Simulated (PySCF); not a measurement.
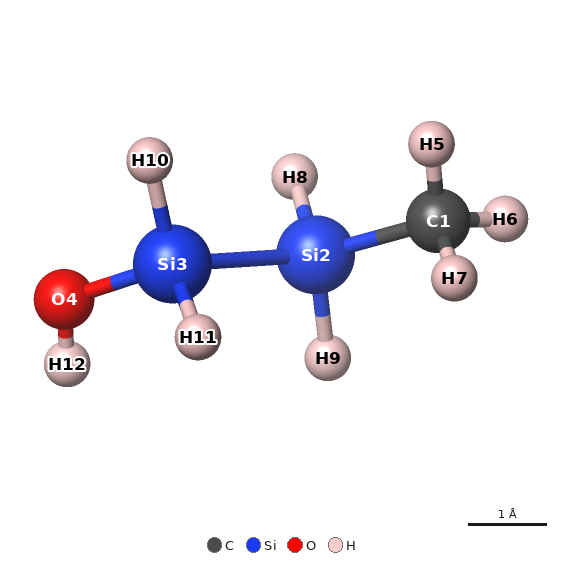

The view is orthographic, and the bar gives the scale. The computed structure is the end point of a PBE0-D3(BJ)/def2-SVP optimisation. No frequency run is at hand to confirm it as a minimum.

Reconstruct the coordinates (Å) as seen: x to the right, y up, z towards the viewer, origin at the mean of the atomic positions.

```xyz
12
CH8OSi2
C    1.98   0.46   0.15
Si   0.40   0.02  -0.79
Si  -1.45  -0.10   0.66
O   -2.85  -0.55  -0.14
H    1.89   1.45   0.62
H    2.84   0.48  -0.54
H    2.19  -0.28   0.93
H    0.13   1.03  -1.86
H    0.55  -1.31  -1.47
H   -1.74   1.24   1.26
H   -1.12  -1.04   1.79
H   -2.81  -1.39  -0.62
```

Time and hardware: the PBE0-D3(BJ)/def2-SVP geometry optimisation behind this (12 atoms in its input) took 26 s of wall time on one thread (processor not recorded).
